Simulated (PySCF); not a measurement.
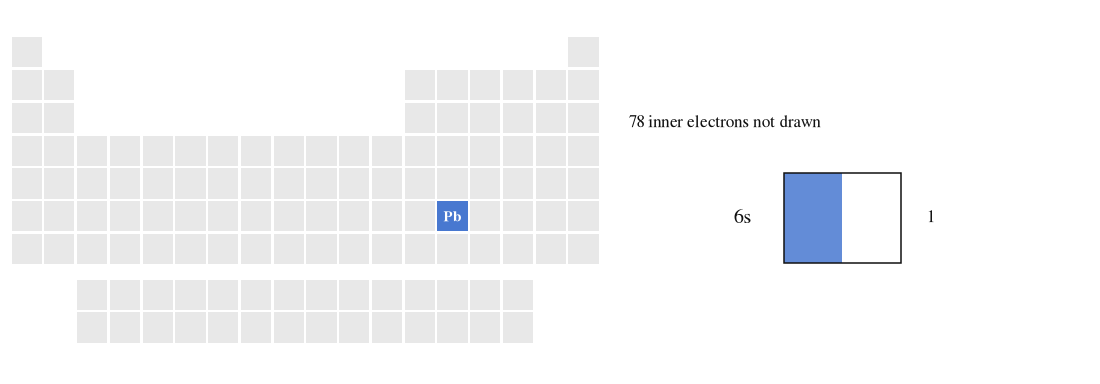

Figure 1. Left, the place of lead in the periodic table; right, the outer shells of the nominal configuration: a box for each of the 2l + 1 orbitals, shaded by the share of the shell that is filled, with the electron count at the right.

Run report: Pb³⁺, atomic calculation

System: Pb³⁺, configuration 1s2 2s2 2p6 3s2 3p6 3d10 4s2 4p6 4d10 4f14 5s2 5p6 5d10 6s1, multiplicity 2.
Method: unrestricted r2SCAN, aug-cc-pwCVDZ-PP with ECP60, scalar-relativistic core potential (PySCF).

### The input
```python
from pyscf import gto, scf, dft, mp, cc
mol = gto.M(atom="Pb 0 0 0", charge=3, spin=1, symmetry="D2h",
            basis="aug-cc-pwCVDZ-PP",
            ecp="aug-cc-pwCVDZ-PP")
mf = dft.UKS(mol, xc="R2SCAN")
mf.irrep_nelec = {'Ag': (4, 3), 'B1g': (1, 1), 'B2g': (1, 1), 'B3g': (1, 1), 'B1u': (1, 1), 'B2u': (1, 1), 'B3u': (1, 1)}
mf.kernel()
```

The script is an equivalent of what the driver set up; the driver started from orbitals of its own, so the log can be shorter than this script's would be, and it computed the properties (radii, ⟨L²⟩, response) afterwards. It held the occupations shell by shell, which the script's counts by irreducible representation don't always enforce.

Hardware: 1 CPU thread, shared host.

### The program's output (extracts)
```
damping factor = 0
level_shift factor = 0
DIIS = <class 'pyscf.scf.diis.CDIIS'>
diis_start_cycle = 1
diis_space = 10
diis_damp = 0
SCF conv_tol = 1e-09
SCF conv_tol_grad = None
number electrons alpha = 10  beta = 9
XC functionals = R2SCAN
    J. W. Furness, A. D. Kaplan, J. Ning, J. P. Perdew, and J. Sun.,  J. Phys. Chem. Lett. 11, 8208-8215 (2020)
    J. W. Furness, A. D. Kaplan, J. Ning, J. P. Perdew, and J. Sun.,  J. Phys. Chem. Lett. 11, 9248-9248 (2020)
    J. W. Furness, A. D. Kaplan, J. Ning, J. P. Perdew, and J. Sun.,  J. Phys. Chem. Lett. 11, 8208-8215 (2020)
    J. W. Furness, A. D. Kaplan, J. Ning, J. P. Perdew, and J. Sun.,  J. Phys. Chem. Lett. 11, 9248-9248 (2020)
cycle= 1 E= -190.986218826259  delta_E= -0.00617  |g|= 0.0053  |ddm|= 0.773
cycle= 2 E= -190.986244424664  delta_E= -2.56e-05  |g|= 0.000941  |ddm|= 0.0441
cycle= 3 E= -190.986244821252  delta_E= -3.97e-07  |g|= 0.000515  |ddm|= 0.0056
cycle= 4 E= -190.986244880691  delta_E= -5.94e-08  |g|= 1.49e-05  |ddm|= 0.00112
cycle= 5 E= -190.986244880775  delta_E= -8.39e-11  |g|= 1.68e-06  |ddm|= 4.46e-05
converged SCF energy = -190.986244880775  <S^2> = 0.75119726  2S+1 = 2.0011969
```

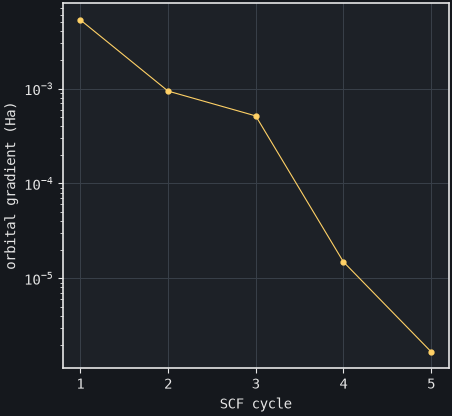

Figure 2. Convergence: orbital gradient against the SCF cycle. The residual falls at every step. It goes from 0.0053 to 1.7×10⁻⁶ in 5 steps.

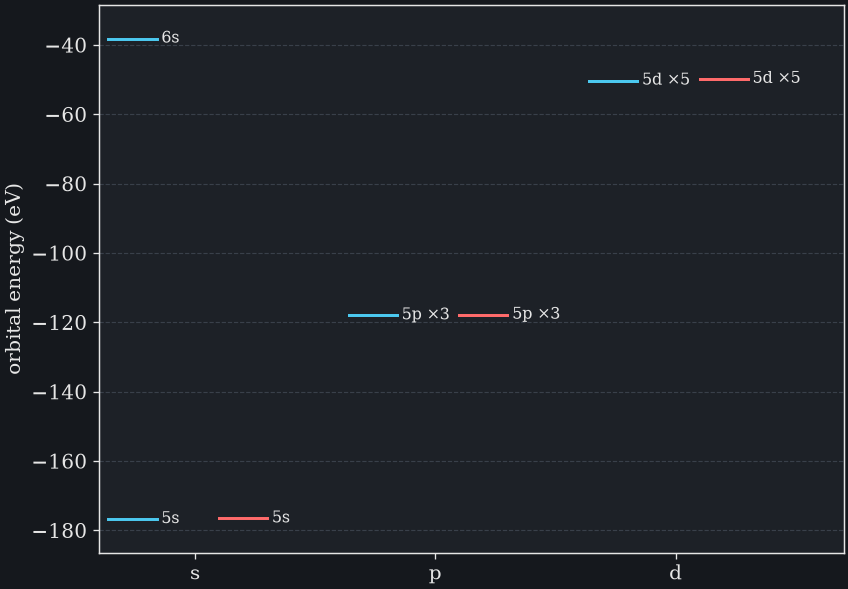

Figure 3. Orbital energies of the mean field, from the top down to −176.7 eV, by angular momentum, α spin at the left of each column and β at the right; ×n counts the orbitals under one label. The highest filled orbital is 6s α at −38.1 eV, the lowest empty one s β at −36.1 eV.

### Results in brief

| quantity | value |
| --- | --- |
| outcome | converged |
| total energy (valence electrons, under a core potential) | −190.986245 hartree |
| ⟨S²⟩ | 0.751 |
| SCF iterations | 5 |
| CPU time | 1.4 s (integrals apart) |
